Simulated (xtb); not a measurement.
## Geometry relaxation of GaPH6 (part 1 of 2)

GaPH6, SMILES [PH3+][GaH3-], computed with GFN2-xTB (xtb 6.7.1 later snapshot).

The geometry comes from this level: PBE0-D4/def2-TZVP.

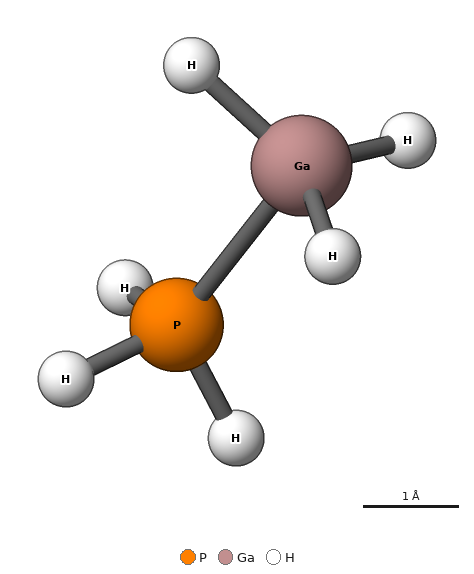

Figure 1. The input geometry (ball-and-stick view, seen at a tilt). Sticks mark near contacts.

**Summary**

| quantity | value |
| --- | --- |
| outcome | converged |
| electrons treated | 14 |
| total energy | −6.742008 hartree |
| dispersion energy | −0.003796 hartree |
| basis functions | 26 |
| HOMO | −11.32 eV |
| LUMO | −6.71 eV |
| dipole moment | 4.69 D |
| hardware | 1 thread of Arm Neoverse V1, 24 GiB of memory available, shared host |
| peak memory | 0.076 GiB |

**Input file (struc.xyz)**
```
8

P     -0.52840000     0.01710000    -0.93300000
Ga     0.74190000    -0.04050000     1.24500000
H     -1.93630000     0.09360000    -0.90560000
H     -0.40250000    -1.06120000    -1.83300000
H     -0.28700000     1.06780000    -1.84200000
H      0.23350000     1.34750000     1.79250000
H      2.18440000    -0.12150000     0.61470000
H      0.08660000    -1.36000000     1.80570000
```

Launched with:
```bash
xtb struc.xyz --gfn 2 -o vtight > struc.out 2> xtb.err
```

**Log**
```
* xtb version 6.7.1
   ID    Z sym.   atoms
    1   15 P      1
    2   31 Ga     2
    3    1 H      3-8

           -------------------------------------------------
          |                Calculation Setup                |
           -------------------------------------------------

          program call               : xtb struc.xyz --gfn 2 -o vtight
          coordinate file            : struc.xyz
          omp threads                :                     1

           -------------------------------------------------
          |                 G F N 2 - x T B                 |
           -------------------------------------------------

      * Hamiltonian:
        H0-scaling (s, p, d)           1.850000    2.230000    2.230000
        zeta-weighting                 0.500000
      * Dispersion:
        s8                             2.700000
        a1                             0.520000
        a2                             5.000000
        s9                             5.000000
      * Repulsion:
        kExp                           1.500000    1.000000
        rExp                           1.000000
      * Coulomb:
        alpha                          2.000000
        third order                    shell-resolved
        anisotropic                    true
        a3                             3.000000
        a5                             4.000000
        cn-shift                       1.200000
        cn-exp                         4.000000
        max-rad                        5.000000

          ...................................................
          :                      SETUP                      :
          :.................................................:
          :  # basis functions                  26          :
          :  # atomic orbitals                  24          :
          :  # shells                           12          :
          :  # electrons                        14          :
          :  max. iterations                   250          :
          :  Hamiltonian                  GFN2-xTB          :
          :  restarted?                      false          :
          :  GBSA solvation                  false          :
          :  PC potential                    false          :
          :  electronic temp.          300.0000000     K    :
          :  accuracy                    1.0000000          :
          :  -> integral cutoff          0.2500000E+02      :
          :  -> integral neglect         0.1000000E-07      :
          :  -> SCF convergence          0.1000000E-05 Eh   :
          :  -> wf. convergence          0.1000000E-03 e    :
          :  Broyden damping             0.4000000          :
          :  net charge                          0          :
          :  unpaired electrons                  0          :
          ...................................................

 iter      E             dE          RMSdq      gap      omega  full diag
   1     -6.7279174 -0.672792E+01  0.959E+00    5.97       0.0  T
   2     -6.7703939 -0.424765E-01  0.539E+00    5.51       1.0  T
   3     -6.7735936 -0.319965E-02  0.220E+00    4.46       1.0  T
   4     -6.7753065 -0.171291E-02  0.157E+00    4.29       1.0  T
   5     -6.7746974  0.609050E-03  0.789E-01    4.42       1.0  T
   6     -6.7756109 -0.913480E-03  0.130E-01    4.50       1.0  T
   7     -6.7756685 -0.576219E-04  0.584E-02    4.52       1.0  T
   8     -6.7756736 -0.507547E-05  0.356E-02    4.52       1.0  T
   9     -6.7756773 -0.369615E-05  0.208E-02    4.52       1.7  T
  10     -6.7756782 -0.883731E-06  0.476E-03    4.52       7.4  T
  11     -6.7756783 -0.534793E-07  0.898E-04    4.52      39.4  T
  12     -6.7756783 -0.541424E-09  0.707E-04    4.52      50.0  T

   *** convergence criteria satisfied after 12 iterations ***

         #    Occupation            Energy/Eh            Energy/eV
      -------------------------------------------------------------
         1        2.0000           -0.7083780             -19.2759
         2        2.0000           -0.5534887             -15.0612
         3        2.0000           -0.5184574             -14.1079
         4        2.0000           -0.5184497             -14.1077
         5        2.0000           -0.4551563             -12.3854
         6        2.0000           -0.4120780             -11.2132
         7        2.0000           -0.4120744             -11.2131 (HOMO)
         8                         -0.2458804              -6.6907 (LUMO)
         9                         -0.2458659              -6.6904
        10                         -0.1648730              -4.4864
        11                         -0.1205118              -3.2793
        12                         -0.1197329              -3.2581
       ...                                ...                  ...
        24                          1.4026739              38.1687
      -------------------------------------------------------------
                  HL-Gap            0.1661940 Eh            4.5224 eV
             Fermi-level           -0.3289774 Eh           -8.9519 eV

 SCC (total)                   0 d,  0 h,  0 min,  0.003 sec
 SCC setup                      ...        0 min,  0.000 sec (  3.202%)
 Dispersion                     ...        0 min,  0.000 sec (  0.802%)
 classical contributions        ...        0 min,  0.000 sec (  0.219%)
 integral evaluation            ...        0 min,  0.000 sec ( 12.964%)
 iterations                     ...        0 min,  0.002 sec ( 59.495%)
 molecular gradient             ...        0 min,  0.001 sec ( 21.107%)
 printout                       ...        0 min,  0.000 sec (  1.840%)

         :::::::::::::::::::::::::::::::::::::::::::::::::::::
         ::                     SUMMARY                     ::
         :::::::::::::::::::::::::::::::::::::::::::::::::::::
         :: total energy              -6.739932317420 Eh    ::
         :: gradient norm              0.022513921112 Eh/a0 ::
         :: HOMO-LUMO gap              4.522368788618 eV    ::
         ::.................................................::
         :: SCC energy                -6.775676082775 Eh    ::
         :: -> isotropic ES            0.019065316475 Eh    ::
         :: -> anisotropic ES          0.003623496547 Eh    ::
         :: -> anisotropic XC          0.003158399922 Eh    ::
         :: -> dispersion             -0.003864792868 Eh    ::
         :: repulsion energy           0.035743765354 Eh    ::
         :: add. restraining           0.000000000000 Eh    ::
         :: total charge               0.000000000000 e     ::
         :::::::::::::::::::::::::::::::::::::::::::::::::::::

      -----------------------------------------------------------
     |                   =====================                   |
     |                        A N C O P T                        |
     |                   =====================                   |
     |               Approximate Normal Coordinate               |
     |                Rational Function Optimizer                |
      -----------------------------------------------------------

          ...................................................
          :                      SETUP                      :
          :.................................................:
          :   optimization level         verytight          :
          :   max. optcycles                   200          :
          :   ANC micro-cycles                  20          :
          :   degrees of freedom                18          :
          :.................................................:
          :   RF solver                   davidson          :
          :   write xtbopt.log                true          :
          :   linear?                        false          :
          :   energy convergence         0.1000000E-06 Eh   :
          :   grad. convergence          0.2000000E-03 Eh/α :
          :   maximum RF displ.          1.0000000          :
          :   Hlow (freq-cutoff)         0.1000000E-01      :
          :   Hmax (freq-cutoff)         5.0000000          :
          :   S6 in model hess.         20.0000000          :
          ...................................................

generating ANC from exact Hessian ...
Using Lindh-Hessian (1995)
 Shifting diagonal of input Hessian by    1.0384109432815153E-002
 Lowest  eigenvalues of input Hessian
    0.010000    0.000000    0.000000    0.000000    0.000000    0.000000
    0.000000    0.010858    0.010858    0.011779    0.011780    0.011864
    0.020269    0.020272    0.031740    0.040923    0.040931    0.063906
 Highest eigenvalues
    0.169478    0.390564    0.390636    0.560337    0.670403    0.670563

........................................................................
.............................. CYCLE    1 ..............................
........................................................................

 iter      E             dE          RMSdq      gap      omega  full diag
   1     -6.7756783 -0.677568E+01  0.358E-05    4.52       0.0  T
   2     -6.7756783 -0.152323E-11  0.109E-05    4.52    3251.9  T
   3     -6.7756783 -0.461853E-13  0.861E-06    4.52    4108.5  T
     SCC iter.                  ...        0 min,  0.001 sec
     gradient                   ...        0 min,  0.001 sec
 * total energy  :    -6.7399323 Eh     change       -0.1634429E-08 Eh
   gradient norm :     0.0225141 Eh/α   predicted     0.0000000E+00 (-100.00%)
   displ. norm   :     0.2281843 α      lambda       -0.3368255E-02
   maximum displ.:     0.1680061 α      in ANC's #12, #6, #9, ...

........................................................................
.............................. CYCLE    2 ..............................
........................................................................

 iter      E             dE          RMSdq      gap      omega  full diag
   1     -6.7823387 -0.678234E+01  0.811E-01    4.47       0.0  T
   2     -6.7823930 -0.542413E-04  0.494E-01    4.47       1.0  T
   3     -6.7824001 -0.711198E-05  0.708E-02    4.47       1.0  T
   4     -6.7824026 -0.249672E-05  0.216E-02    4.47       1.6  T
   5     -6.7824030 -0.461100E-06  0.173E-02    4.47       2.0  T
   6     -6.7824041 -0.111263E-05  0.736E-03    4.47       4.8  T
   7     -6.7824042 -0.571306E-07  0.297E-03    4.47      11.9  T
   8     -6.7824042 -0.259825E-09  0.278E-04    4.47     127.3  T
   9     -6.7824042 -0.179075E-09  0.112E-04    4.47     316.9  T
     SCC iter.                  ...        0 min,  0.001 sec
     gradient                   ...        0 min,  0.001 sec
 * total energy  :    -6.7415360 Eh     change       -0.1603684E-02 Eh
   gradient norm :     0.0169967 Eh/α   predicted    -0.1771817E-02 (  10.48%)
   displ. norm   :     0.0790429 α      lambda       -0.9886373E-03
   maximum displ.:     0.0497541 α      in ANC's #13, #9, #16, ...

........................................................................
.............................. CYCLE    3 ..............................
........................................................................

 iter      E             dE          RMSdq      gap      omega  full diag
   1     -6.7871783 -0.678718E+01  0.424E-01    4.57       0.0  T
   2     -6.7872145 -0.361893E-04  0.245E-01    4.61       1.0  T
   3     -6.7872171 -0.255308E-05  0.788E-02    4.63       1.0  T
   4     -6.7872175 -0.461745E-06  0.155E-02    4.63       2.3  T
   5     -6.7872176 -0.747573E-07  0.999E-03    4.63       3.5  T
   6     -6.7872177 -0.122613E-06  0.417E-03    4.63       8.5  T
   7     -6.7872178 -0.671895E-07  0.129E-03    4.63      27.3  T
   8     -6.7872178 -0.368216E-08  0.224E-04    4.63     157.8  T
   9     -6.7872178 -0.467777E-10  0.400E-05    4.63     884.4  T
     SCC iter.                  ...        0 min,  0.001 sec
     gradient                   ...        0 min,  0.001 sec
 * total energy  :    -6.7419687 Eh     change       -0.4327201E-03 Eh
   gradient norm :     0.0019441 Eh/α   predicted    -0.4974086E-03 (  14.95%)
   displ. norm   :     0.0913395 α      lambda       -0.1015506E-03
   maximum displ.:     0.0694338 α      in ANC's #9, #6, #12, ...

........................................................................
.............................. CYCLE    4 ..............................
........................................................................

 iter      E             dE          RMSdq      gap      omega  full diag
   1     -6.7874467 -0.678745E+01  0.524E-01    4.63       0.0  T
   2     -6.7874573 -0.106254E-04  0.290E-01    4.59       1.0  T
   3     -6.7874619 -0.457937E-05  0.388E-02    4.56       1.0  T
   4     -6.7874628 -0.969921E-06  0.145E-02    4.56       2.4  T
   5     -6.7874634 -0.554156E-06  0.969E-03    4.57       3.6  T
   6     -6.7874638 -0.420097E-06  0.462E-03    4.57       7.6  T
   7     -6.7874639 -0.555780E-07  0.292E-03    4.57      12.1  T
   8     -6.7874639 -0.539399E-08  0.427E-04    4.57      82.7  T
   9     -6.7874639 -0.263523E-10  0.739E-05    4.57     478.3  T
     SCC iter.                  ...        0 min,  0.001 sec
     gradient                   ...        0 min,  0.001 sec
 * total energy  :    -6.7419354 Eh     change        0.3328193E-04 Eh
   gradient norm :     0.0032087 Eh/α   predicted    -0.5096251E-04 (-253.12%)
   displ. norm   :     0.0459757 α      lambda       -0.9931345E-04
   maximum displ.:     0.0428856 α      in ANC's #6, #9, #12, ...

........................................................................
.............................. CYCLE    5 ..............................
........................................................................

 iter      E             dE          RMSdq      gap      omega  full diag
   1     -6.7873141 -0.678731E+01  0.215E-01    4.57       0.0  T
   2     -6.7873153 -0.114980E-05  0.121E-01    4.58       1.0  T
   3     -6.7873156 -0.340144E-06  0.136E-02    4.60       2.6  T
   4     -6.7873156 -0.395555E-07  0.471E-03    4.60       7.5  T
   5     -6.7873157 -0.174890E-07  0.210E-03    4.59      16.8  T
   6     -6.7873157 -0.877351E-08  0.130E-03    4.59      27.2  T
   7     -6.7873157 -0.796294E-08  0.702E-04    4.59      50.4  T
   8     -6.7873157 -0.109931E-08  0.157E-04    4.59     225.5  T
     SCC iter.                  ...        0 min,  0.001 sec
     gradient                   ...        0 min,  0.001 sec
 * total energy  :    -6.7420004 Eh     change       -0.6497169E-04 Eh
   gradient norm :     0.0009867 Eh/α   predicted    -0.4976209E-04 ( -23.41%)
   displ. norm   :     0.0309585 α      lambda       -0.1538146E-04
   maximum displ.:     0.0278750 α      in ANC's #6, #9, #12, ...

........................................................................
.............................. CYCLE    6 ..............................
........................................................................

 iter      E             dE          RMSdq      gap      omega  full diag
   1     -6.7874891 -0.678749E+01  0.144E-01    4.60       0.0  T
   2     -6.7874898 -0.677383E-06  0.797E-02    4.61       1.0  T
   3     -6.7874900 -0.147040E-06  0.105E-02    4.62       3.4  T
   4     -6.7874900 -0.625395E-08  0.317E-03    4.62      11.1  T
   5     -6.7874900 -0.209460E-08  0.876E-04    4.62      40.4  T
   6     -6.7874900 -0.630810E-09  0.313E-04    4.62     112.9  T
     SCC iter.                  ...        0 min,  0.001 sec
     gradient                   ...        0 min,  0.001 sec
 * total energy  :    -6.7420064 Eh     change       -0.6016105E-05 Eh
   gradient norm :     0.0004438 Eh/α   predicted    -0.7694408E-05 (  27.90%)
   displ. norm   :     0.0094243 α      lambda       -0.2384152E-05
   maximum displ.:     0.0077372 α      in ANC's #6, #9, #12, ...
```

The xtb run behind this (8 atoms in its input) took 0.04 s of wall time on one thread of Arm Neoverse V1. The machine was shared with other jobs.
